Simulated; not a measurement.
# Sb: one candidate structure

Aim: relax Sb from this start, black phosphorus type (Cmce, No. 64), and see where it ends.

Program: an electronic-structure code. Level of theory: DFT PBE, scalar-relativistic, plane waves, PAW. These are calculated values, not measurements.

### 1 The starting structure

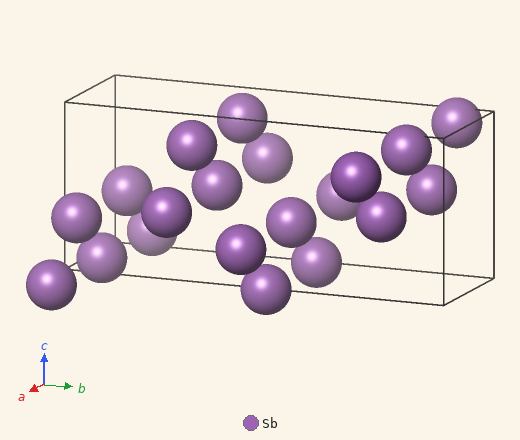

Start, viewed slightly off an axis; antimony purple. 2×1×1 cells are drawn. The cell drawn here is the conventional one.

Coordinates:

```
Sb
1.0
     1.95308   -6.19556    0.00000
     1.95308    6.19556    0.00000
     0.00000    0.00000    5.16887
Sb
4
Cartesian
  1.9531 4.9812 4.7037
  1.9531 -1.2143 3.0496
  1.9531 -4.9812 0.4652
  1.9531 1.2143 2.1192
```

This is candidate A: black phosphorus type (Cmce, No. 64).

### 2 Quick check of gap, pressure and forces (candidate A)

The input, input.yaml:

```yaml
crystal:
  lattice:
    - [1.9530758068, -6.1955576953, 0.0]
    - [1.9530758068, 6.1955576953, 0.0]
    - [0.0, 0.0, 5.1688652772]
  atoms:
    - { symbol: Sb, position: [0.098, 0.902, 0.91] }
    - { symbol: Sb, position: [0.598, 0.402, 0.59] }
    - { symbol: Sb, position: [0.902, 0.098, 0.09] }
    - { symbol: Sb, position: [0.402, 0.598, 0.41] }
basis:
  ecutwfc: 420
kpoints:
  mp_grid: { grid: [6, 6, 4] }
hamiltonian:
  xc: pbe
scf:
  occupations: { method: gaussian, width: 0.1 }
  lower_state_search: "off"
output:
  forces: true
  stress: true
  eigenvalues: true
```

Standard output, cut to the lines that bear on the results:

```text
Warning: RAYON_NUM_THREADS=1 ignored (pool sized by the plan → 1); use --threads N
[...]
Pseudopotentials: kind: paw
Pseudopotential: Sb, paw, valence charge 15, recommended cutoff 420 eV (normal), Sb.paw
Functional definition: PBE
[...]
Crystal: 4 atoms, lattice volume = 125.091 Å³
Basis set: ecut = 420 eV, 2467 PW (Γ), exchange–correlation on 90×90×72 points (8 copies of the dense FFT grid, shifted against one another)
Bands: 36, of which v1, the nominal top of the filled ones, is band 30 counted from 1 (29 counted from 0)
Symmetry: 8 space group operations
Space group: Cmce (ITA 64), of the structure as read, at distance tolerance 5.0e-5 Å
k-points: 39 of 144
[...]
SCF iter   1: F=—  HF=-25935.147430 eV  |F-HF|=—  |Δ(HF+E_count)|=         —  Δρ=1.49e-3  dr2=4.45e-3  ethr=1.77e-3  ⟨swp⟩=7.8  Hψ=6234  notcnv=0
[...]
SCF iter   6: F=-25935.148800 eV  HF=-25935.148800 eV  |F-HF|=1.70e-8  |Δ(HF+E_count)|=   5.72e-7  Δρ=4.59e-6  dr2=4.21e-8  ethr=1.67e-10  ⟨swp⟩=10.6  Hψ=6954  notcnv=0
[...]
SCF converged after 6 iterations
Free energy (F): -25935.148800 eV
[...]
E sigma→0 (E₀):  -25935.148372 eV
Entropy (-TS):   -0.000855 eV (-0.214 meV/atom)
Fermi energy:    9.959175 eV
[...]
--- Forces (eV/Å), atoms counted from 1 ---
  atom   1  Sb    -0.00000000    -2.72799651     3.34351992
  atom   2  Sb    -0.00000000    -2.72799651    -3.34351992
  atom   3  Sb     0.00000000     2.72799651    -3.34351992
  atom   4  Sb     0.00000000     2.72799651     3.34351992
[...]
--- Stress (GPa, compression-positive) ---
       23.732640      -0.000000       0.000000
       -0.000000      16.754737      -0.000000
        0.000000      -0.000000      20.645098
  P = ⅓ Tr σ = 20.3775 GPa (203.775 kbar)
--- Band table (eV; the first three rows and the last of 39) ---
[...]
```

Run time: 4.2 s. Hardware: 1 thread of an x86-64 CPU, shared host; peak memory 0.58 GiB.

Read-out: pressure 20.4 GPa, largest force 4.32 eV/Å, gap on this mesh 0.12 eV. Stress or forces are large, so a loose relaxation on a coarse mesh comes first.

### 3 A loose first relaxation (candidate A)

Edit input.yaml of step 2 so:

```diff
@@ -23 +23,6 @@
   eigenvalues: true
+relax:
+  adjacent_minimum: "off"
+  f_tol: 0.04
+  max_steps: 70
+  cell: { stress_tol: 0.4 }
```

Standard output:

```text
Warning: RAYON_NUM_THREADS=1 ignored (pool sized by the plan → 1); use --threads N
Engine: dft, x86_64-unknown-linux-gnu
Pseudopotentials: kind: paw
Pseudopotential: Sb, paw, valence charge 15, recommended cutoff 420 eV (normal), Sb.paw
Functional definition: PBE
  parameter kappa = 0.804
  parameter beta = 0.06672455060314922
  exchange = pbe_x(kappa = kappa, mu = beta*pi^2/3)
  correlation = pbe_c(beta = beta)
Crystal: 4 atoms, lattice volume = 125.091 Å³
Basis set: ecut = 420 eV, 2467 PW (Γ), exchange–correlation on 90×90×72 points (8 copies of the dense FFT grid, shifted against one another)
Bands: 36, of which v1, the nominal top of the filled ones, is band 30 counted from 1 (29 counted from 0)
Symmetry: 8 space group operations
Space group: Cmce (ITA 64), of the structure as read, at distance tolerance 5.0e-5 Å
k-points: 39 of 144
Non-local potential: Sb, projectors of the file, l = 0: 2, l = 1: 2, l = 2: 2, l = 3: 2
PAW form: soft (Blöchl's): semilocal exchange-correlation on the pseudo side does not see the compensation charge
PAW one-centre angular grid: Sb, 590 points (default); XC on 64 Gauss nodes
Initial density: superposition of atomic densities (neutral atoms: chi_scale 0, normalization atom), corrected by the library's trained network
Initial wavefunctions: pseudopotential atomic-orbital guess
Functional: x = pbe(κ = 0.804, μ = 0.2195149727645171), c = pbe(β = 0.06672455060314922)
SCF iter   1: F=—  HF=-25935.147430 eV  |F-HF|=—  |Δ(HF+E_count)|=         —  Δρ=1.49e-3  dr2=4.45e-3  ethr=1.77e-3  ⟨swp⟩=7.8  Hψ=6234  notcnv=0
preconditioner: auto → Resta (q_TF=auto, 2.414 Å⁻¹)  ε∞=3.9  [insulator: Δε(μ)=0.120 eV  Ē_g=8.696 eV  σ=0.100 eV  W_gap=0.59  n_scr=30 (ndim 8)  ℏωp=14.8 eV  f_vac=0.036  D(μ)=0.17/eV (n_scr^D=0)  ε∞_Penn≈3.9]
SCF iter   2: F=—  HF=-25935.148466 eV  |F-HF|=—  |Δ(HF+E_count)|=   1.04e-3  Δρ=7.95e-4  dr2=6.30e-4  ethr=7.41e-6  ⟨swp⟩=2.8  Hψ=3025  notcnv=0
SCF iter   3: F=—  HF=-25935.148769 eV  |F-HF|=—  |Δ(HF+E_count)|=   3.02e-4  Δρ=2.44e-4  dr2=9.44e-5  ethr=1.05e-6  ⟨swp⟩=2.0  Hψ=1696  notcnv=0
SCF iter   4: F=—  HF=-25935.148793 eV  |F-HF|=—  |Δ(HF+E_count)|=   2.39e-5  Δρ=5.62e-5  dr2=7.37e-6  ethr=1.57e-7  ⟨swp⟩=2.0  Hψ=1685  notcnv=0
SCF iter   5: F=—  HF=-25935.148799 eV  |F-HF|=—  |Δ(HF+E_count)|=   6.20e-6  Δρ=2.10e-5  dr2=7.06e-7  ethr=1.23e-8  ⟨swp⟩=2.0  Hψ=1727  notcnv=0
SCF iter   6: F=-25935.148800 eV  HF=-25935.148800 eV  |F-HF|=1.62e-8  |Δ(HF+E_count)|=   5.73e-7  Δρ=4.51e-6  dr2=4.11e-8  ethr=1.67e-10  ⟨swp⟩=10.6  Hψ=6937  notcnv=0
SCF 1 converged in 6 iterations: F = -25935.148800 eV  dr2 = 4.11e-8
relax step   1: F+E_penalty+E_count = -25935.14879959 eV  Δ(F+E_penalty+E_count) = +0.000e0 eV  max|allowed force component| = 3.344e0 eV/Å  Δτ_max = 0.0000 Å  P = +20.377 GPa  Ω = 125.091 Å³  (6 SCF iters, dr2 threshold 1.00e-7 eV, accepted)
Crystal: 4 atoms, lattice volume = 136.150 Å³
Basis set: ecut = 420 eV, 2639 PW (Γ), exchange–correlation on 90×90×72 points (8 copies of the dense FFT grid, shifted against one another)
Initial density: handed on by an earlier stage of this run
Initial wavefunctions: those handed on with the density
iter 1 solved again at ethr=1.88e-4 eV; its pass at ethr=3.10e-3 eV (dr2=1.13e-1 eV) is discarded
SCF iter   1: F=—  HF=-25937.625987 eV  |F-HF|=—  |Δ(HF+E_count)|=         —  Δρ=1.09e-2  dr2=1.12e-1  ethr=1.88e-4  ⟨swp⟩=1.9  Hψ=7839  notcnv=0
preconditioner: auto → Resta (q_TF=auto, 2.380 Å⁻¹)  ε∞=4.5  [insulator: Δε(μ)=0.162 eV  Ē_g=7.638 eV  σ=0.100 eV  W_gap=0.74  n_scr=32 (ndim 8)  ℏωp=14.2 eV  f_vac=0.000  D(μ)=0.39/eV (n_scr^D=0)  ε∞_Penn≈4.5]
SCF iter   2: F=—  HF=-25937.624103 eV  |F-HF|=—  |Δ(HF+E_count)|=   1.88e-3  Δρ=6.28e-3  dr2=4.20e-2  ethr=1.87e-4  ⟨swp⟩=1.0  Hψ=1404  notcnv=0
SCF iter   3: F=—  HF=-25937.623882 eV  |F-HF|=—  |Δ(HF+E_count)|=   2.22e-4  Δρ=6.49e-4  dr2=4.91e-4  ethr=6.99e-5  ⟨swp⟩=2.0  Hψ=1794  notcnv=0
SCF iter   4: F=—  HF=-25937.624344 eV  |F-HF|=—  |Δ(HF+E_count)|=   4.62e-4  Δρ=1.31e-4  dr2=3.47e-5  ethr=8.19e-7  ⟨swp⟩=2.0  Hψ=1827  notcnv=0
SCF iter   5: F=—  HF=-25937.624348 eV  |F-HF|=—  |Δ(HF+E_count)|=   4.29e-6  Δρ=4.56e-5  dr2=3.68e-6  ethr=5.79e-8  ⟨swp⟩=2.7  Hψ=2509  notcnv=0
SCF iter   6: F=-25937.624350 eV  HF=-25937.624350 eV  |F-HF|=9.54e-8  |Δ(HF+E_count)|=   2.31e-6  Δρ=1.46e-5  dr2=3.12e-7  ethr=6.67e-10  ⟨swp⟩=8.6  Hψ=6798  notcnv=0
the search or the solves at the SCF's close seem to have found levels that the self-consistency loop had missed (the run counts 2). By its estimate they hold under 1e-12 electrons; where the run keeps them, the occupations were computed again with them
SCF 2 converged in 6 iterations: F = -25937.624350 eV  dr2 = 3.12e-7
relax step   2: F+E_penalty+E_count = -25937.62435026 eV  Δ(F+E_penalty+E_count) = -2.476e0 eV  max|allowed force component| = 3.578e-1 eV/Å  Δτ_max = 0.1950 Å  P = +2.526 GPa  Ω = 136.150 Å³  energy of the carried Pulay correction = -2.474e-3 eV  (6 SCF iters, dr2 threshold 4.00e-7 eV, accepted)
Crystal: 4 atoms, lattice volume = 140.105 Å³
Basis set: ecut = 420 eV, 2735 PW (Γ), exchange–correlation on 90×90×72 points (8 copies of the dense FFT grid, shifted against one another)
iter 1 solved again at ethr=8.16e-6 eV; its pass at ethr=3.10e-3 eV (dr2=4.89e-3 eV) is discarded
SCF iter   1: F=—  HF=-25937.721300 eV  |F-HF|=—  |Δ(HF+E_count)|=         —  Δρ=1.71e-3  dr2=4.84e-3  ethr=8.16e-6  ⟨swp⟩=2.1  Hψ=8363  notcnv=0
preconditioner: auto → Resta (q_TF=auto, 2.369 Å⁻¹)  ε∞=4.5  [insulator: Δε(μ)=0.131 eV  Ē_g=7.494 eV  σ=0.100 eV  W_gap=0.65  n_scr=30 (ndim 8)  ℏωp=14.0 eV  f_vac=0.000  D(μ)=0.11/eV (n_scr^D=0)  ε∞_Penn≈4.5]
SCF iter   2: F=—  HF=-25937.721156 eV  |F-HF|=—  |Δ(HF+E_count)|=   1.44e-4  Δρ=1.02e-3  dr2=1.80e-3  ethr=8.07e-6  ⟨swp⟩=1.1  Hψ=1407  notcnv=0
SCF iter   3: F=—  HF=-25937.721251 eV  |F-HF|=—  |Δ(HF+E_count)|=   9.53e-5  Δρ=1.51e-4  dr2=4.14e-5  ethr=3.01e-6  ⟨swp⟩=2.0  Hψ=1794  notcnv=0
SCF iter   4: F=—  HF=-25937.721249 eV  |F-HF|=—  |Δ(HF+E_count)|=   2.43e-6  Δρ=6.04e-5  dr2=5.46e-6  ethr=6.90e-8  ⟨swp⟩=3.0  Hψ=2576  notcnv=0
SCF iter   5: F=-25937.721256 eV  HF=-25937.721256 eV  |F-HF|=1.08e-7  |Δ(HF+E_count)|=   7.61e-6  Δρ=8.63e-6  dr2=1.09e-7  ethr=6.67e-10  ⟨swp⟩=5.5  Hψ=6832  notcnv=0
SCF 3 converged in 5 iterations: F = -25937.721256 eV  dr2 = 1.09e-7
relax step   3: F+E_penalty+E_count = -25937.72125640 eV  Δ(F+E_penalty+E_count) = -9.691e-2 eV  max|allowed force component| = 3.365e-1 eV/Å  Δτ_max = 0.0241 Å  P = +0.613 GPa  Ω = 140.105 Å³  energy of the carried Pulay correction = -3.309e-3 eV  (5 SCF iters, dr2 threshold 4.00e-7 eV, accepted)
[... 10 lines left out ...]
relax step   4: F+E_penalty+E_count = -25937.77732358 eV  Δ(F+E_penalty+E_count) = -5.607e-2 eV  max|allowed force component| = 9.220e-2 eV/Å  Δτ_max = 0.0636 Å  P = -0.332 GPa  Ω = 135.733 Å³  energy of the carried Pulay correction = -2.385e-3 eV  (5 SCF iters, dr2 threshold 4.00e-7 eV, accepted)
[... 10 lines left out ...]
relax step   5: F+E_penalty+E_count = -25937.80418370 eV  Δ(F+E_penalty+E_count) = -2.686e-2 eV  max|allowed force component| = 1.507e-1 eV/Å  Δτ_max = 0.0500 Å  P = -0.327 GPa  Ω = 130.603 Å³  energy of the carried Pulay correction = -1.260e-3 eV  (5 SCF iters, dr2 threshold 4.00e-7 eV, accepted)
[... 11 lines left out ...]
relax step   6: F+E_penalty+E_count = -25937.80898432 eV  Δ(F+E_penalty+E_count) = -4.801e-3 eV  max|allowed force component| = 6.594e-2 eV/Å  Δτ_max = 0.0278 Å  P = +0.339 GPa  Ω = 127.802 Å³  energy of the carried Pulay correction = -6.265e-4 eV  (6 SCF iters, dr2 threshold 4.00e-7 eV, accepted)
[... 11 lines left out ...]
relax step   7: F+E_penalty+E_count = -25937.81065629 eV  Δ(F+E_penalty+E_count) = -1.672e-3 eV  max|allowed force component| = 2.481e-2 eV/Å  Δτ_max = 0.0248 Å  P = -0.264 GPa  Ω = 131.455 Å³  energy of the carried Pulay correction = -1.450e-3 eV  (6 SCF iters, dr2 threshold 4.00e-7 eV, accepted)
[... 9 lines left out ...]
relax step   8: F+E_penalty+E_count = -25937.81243528 eV  Δ(F+E_penalty+E_count) = -1.779e-3 eV  max|allowed force component| = 1.683e-2 eV/Å  Δτ_max = 0.0083 Å  P = +0.037 GPa  Ω = 130.084 Å³  energy of the carried Pulay correction = -1.144e-3 eV  (4 SCF iters, dr2 threshold 4.00e-7 eV, accepted)
Basis set: ecut = 420 eV, 2541 PW (Γ), exchange–correlation on 90×90×64 points (8 copies of the dense FFT grid, shifted against one another)
Initial wavefunctions: pseudopotential atomic-orbital guess (no wavefunctions were taken with the density)
iter 1 solved again at ethr=3.46e-7 eV; its pass at ethr=3.10e-3 eV (dr2=2.07e-4 eV) is discarded
SCF iter   1: F=—  HF=-25937.815639 eV  |F-HF|=—  |Δ(HF+E_count)|=         —  Δρ=1.07e-4  dr2=2.89e-6  ethr=3.46e-7  ⟨swp⟩=3.0  Hψ=9252  notcnv=0
preconditioner: auto → Resta (q_TF=auto, 2.398 Å⁻¹)  ε∞=4.7  [insulator: Δε(μ)=0.102 eV  Ē_g=7.588 eV  σ=0.100 eV  W_gap=0.51  n_scr=26 (ndim 8)  ℏωp=14.6 eV  f_vac=0.000  D(μ)=0.18/eV (n_scr^D=0)  ε∞_Penn≈4.7]
SCF iter   2: F=—  HF=-25937.815665 eV  |F-HF|=—  |Δ(HF+E_count)|=   2.60e-5  Δρ=5.80e-5  dr2=8.70e-7  ethr=4.82e-9  ⟨swp⟩=2.0  Hψ=1794  notcnv=0
SCF iter   3: F=—  HF=-25937.815671 eV  |F-HF|=—  |Δ(HF+E_count)|=   5.84e-6  Δρ=3.61e-6  dr2=1.50e-8  ethr=1.45e-9  ⟨swp⟩=2.4  Hψ=2461  notcnv=0
SCF iter   4: F=—  HF=-25937.815671 eV  |F-HF|=—  |Δ(HF+E_count)|=   1.58e-8  Δρ=1.14e-6  dr2=2.61e-9  ethr=4.27e-12  ⟨swp⟩=6.9  Hψ=5757  notcnv=0
SCF iter   5: F=-25937.815671 eV  HF=-25937.815671 eV  |F-HF|=7.28e-12  |Δ(HF+E_count)|=   1.55e-9  Δρ=3.36e-7  dr2=1.60e-10  ethr=4.27e-12  ⟨swp⟩=4.8  Hψ=4363  notcnv=0
SCF 9 converged in 5 iterations: F = -25937.815671 eV  dr2 = 1.60e-10
relax step   9: F+E_penalty+E_count = -25937.81567072 eV  Δ(F+E_penalty+E_count) = -3.235e-3 eV  max|allowed force component| = 1.668e-2 eV/Å  Δτ_max = 0.0000 Å  P = +0.088 GPa  Ω = 130.084 Å³  stress off target by 1.91e-1 GPa  SCF on the basis re-selected at this cell (its energy is not comparable with the rows above)  (5 SCF iters)
basis re-selected at this cell: Δ(F+E_penalty+E_count) = -3.235e-3 eV, ΔP = +0.051 GPa vs the last step (what re-selecting the basis moved, of the pressure what is left beyond the Pulay correction that the steps carried, after the strain that the cell walked since its last selection, with what the two solves' SCF thresholds leave and, on support functions, any second-order correction that the steps lacked; it is no measure of the basis error at this ecutwfc). The dense FFT grid was sized anew with the basis: this SCF ran on 45×45×32 points, the steps before it on 45×45×36, so part of this shift can come from that change (see relax.cell in the input reference). This SCF's stress stands 1.91e-1 GPa from its target on what of the cell is left free (relax.cell.stress_tol is 4.00e-1 GPa) and its largest allowed force component is 1.67e-2 eV/Å (relax.f_tol is 4.00e-2 eV/Å): within both
SCF converged after 5 iterations
Free energy (F): -25937.815671 eV
Harris-Foulkes:  -25937.815671 eV  (|F-HF|=7.28e-12)
Internal energy: -25937.814756 eV  (E = F + TS)
E sigma→0 (E₀):  -25937.815213 eV
Entropy (-TS):   -0.000915 eV (-0.229 meV/atom)
Fermi energy:    8.598937 eV
--- Per-component energies (eV) ---
  E_band       = -734.234843
  E_kinetic    = 825.401167
  E_local      = -6688.155304  (includes V_loc(G=0)·N_el)
  E_nonlocal   = 1448.101143
  E_hartree    = 3020.043074
  E_xc         = -552.473718
  E_vxc        = -383.157256  (∫ρ·V_xc dr)
  E_paw        = -18300.670222  (= ΣΔE_a)
  E_vpaw       = -1976.510552  (= ΣTr[D̂ρ^β])
  E_aug_tail   = -0.000006  (compensation charges beyond the density's cutoff)
  E_ewald      = -5690.060890
  E_smearing   = -0.000915  (= −TS)
  E_closure    = 0.000000  (closes the sum)
  Σ components = -25937.815671   (vs F -25937.815671, Δ=0.00e0)
--- Forces (eV/Å), atoms counted from 1 ---
  atom   1  Sb    -0.00000000    -0.01668088    -0.00686586
  atom   2  Sb     0.00000000    -0.01668088     0.00686586
  atom   3  Sb     0.00000000     0.01668088     0.00686586
  atom   4  Sb    -0.00000000     0.01668088    -0.00686586
  max |Σ_I F_I| component: 3.47e-18 eV/Å
--- Stress (GPa, compression-positive) ---
        0.191278      -0.000000       0.000000
       -0.000000       0.110419      -0.000000
        0.000000      -0.000000      -0.038343
  P = ⅓ Tr σ = 0.0878 GPa (0.878 kbar)
--- Band table (eV; the first three rows and the last of 39) ---
  k-point 0: bands = ["-20.3489", "-20.3476", "-20.3387", "-20.2780", "-20.2725", "-20.2550", "-20.2531", "-20.2492", "-20.2134", "-20.2071", "-20.1912", "-20.1907", "-20.1865", "-20.1717", "-20.1651", "-20.1585", "-20.1453", "-20.1117", "-20.1075", "-20.0848", "-3.3101", "-0.9966", "1.1383", "3.4646", "3.8846", "5.3938", "6.0377", "6.8216", "7.2240", "8.1913", "10.7355", "11.1049", "11.2072", "11.8581", "12.7747", "12.8026"]
  k-point 1: bands = ["-20.3368", "-20.3363", "-20.3295", "-20.2813", "-20.2690", "-20.2648", "-20.2487", "-20.2423", "-20.2267", "-20.2068", "-20.1943", "-20.1811", "-20.1804", "-20.1718", "-20.1701", "-20.1549", "-20.1441", "-20.1232", "-20.1200", "-20.0946", "-2.9637", "-1.0616", "0.5868", "2.4778", "4.2923", "6.1822", "6.4184", "7.1237", "7.3559", "7.9681", "10.2327", "10.5188", "10.6857", "11.2942", "11.9135", "13.0872"]
  k-point 2: bands = ["-20.3231", "-20.3231", "-20.3058", "-20.3058", "-20.2653", "-20.2653", "-20.2396", "-20.2396", "-20.2257", "-20.2257", "-20.1813", "-20.1813", "-20.1806", "-20.1806", "-20.1622", "-20.1622", "-20.1349", "-20.1349", "-20.1196", "-20.1196", "-2.0102", "-2.0102", "1.0695", "1.0695", "5.3578", "5.3578", "7.2445", "7.2445", "8.3409", "8.3409", "9.3397", "9.3397", "9.7633", "9.7633", "13.1816", "13.1816"]
  k-point 38: bands = ["-20.3232", "-20.3232", "-20.3062", "-20.3062", "-20.2655", "-20.2655", "-20.2428", "-20.2428", "-20.2245", "-20.2245", "-20.1796", "-20.1796", "-20.1781", "-20.1781", "-20.1619", "-20.1619", "-20.1348", "-20.1348", "-20.1216", "-20.1216", "-1.8203", "-1.8203", "0.3978", "0.3978", "7.0785", "7.0785", "7.3958", "7.3958", "7.9355", "7.9355", "9.8517", "9.8517", "10.1488", "10.1488", "10.2982", "10.2982"]
--- Relaxed structure (8 steps of the walk, 8 accepted, 1 SCFs on fresh bases) ---
  F+E_penalty+E_count = -25937.81567072 eV   max|allowed force component| = 1.668e-2 eV/Å   (the final SCF, on the basis selected at the relaxed cell)
  cell:  # Å, volume = 130.0843 Å³
    - [2.186593208428344, -6.239796369409824, -9.341198273896224e-33]
    - [2.186593208428344, 6.239796369409824, 7.837034482257102e-33]
    - [-1.989323173909131e-34, 7.165777092536714e-33, 4.767122477043568]
  atoms:
    - { symbol: Sb, position: [0.11403551858266875, 0.8859644814173315, 0.9557294493593508] }
    - { symbol: Sb, position: [0.6140355185826687, 0.38596448141733125, 0.544270550640649] }
    - { symbol: Sb, position: [0.8859644814173315, 0.11403551858266875, 0.044270550640649206] }
    - { symbol: Sb, position: [0.38596448141733125, 0.6140355185826687, 0.4557294493593507] }
```

Run time: 74 s. Hardware: 1 thread of an x86-64 CPU, shared host; peak memory 0.61 GiB.

Relaxation path:

```csv
step,energy from step 1 (eV/cell),largest force component (eV/Å),pressure (GPa),volume (Å³)
1,0.0000,3.3435,20.38,125.09
2,-2.4756,0.3578,2.53,136.15
3,-2.5725,0.3365,0.61,140.11
4,-2.6285,0.0922,-0.33,135.73
5,-2.6554,0.1507,-0.33,130.60
6,-2.6602,0.0659,0.34,127.80
7,-2.6619,0.0248,-0.26,131.45
8,-2.6636,0.0168,0.04,130.08
9,-2.6669,0.0167,0.09,130.08
```

Step 1 is the start. Step 9 repeats the geometry before it on a plane-wave basis chosen anew for that cell, so its energy need not be comparable with the rows above.

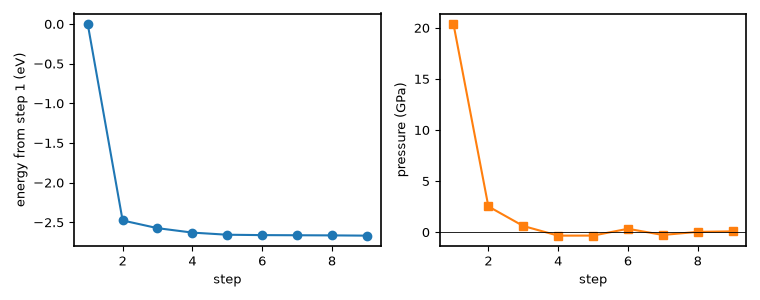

Energy and pressure along the relaxation.

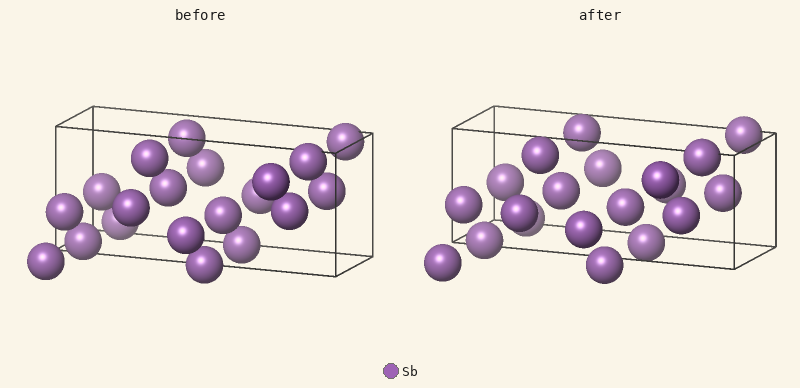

Before and after, at one scale.

Lengths and angles in the start's conventional setting:

|  | before | after | change |
| --- | --- | --- | --- |
| a (Å) | 3.906 | 4.373 | +12.0 % |
| b (Å) | 12.391 | 12.480 | +0.7 % |
| c (Å) | 5.169 | 4.767 | -7.8 % |
| volume (Å³/atom) | 31.27 | 32.52 | +4.0 % |
| shortest distance (Å) | 2.559 | 2.877 | +12.4 % |
| space group (0.01 Å) | Cmce | Cmce | same |

Forces and stress were held to the start's 8 operations: a distortion of lower symmetry was not tested.

[end of part 1 of 2]
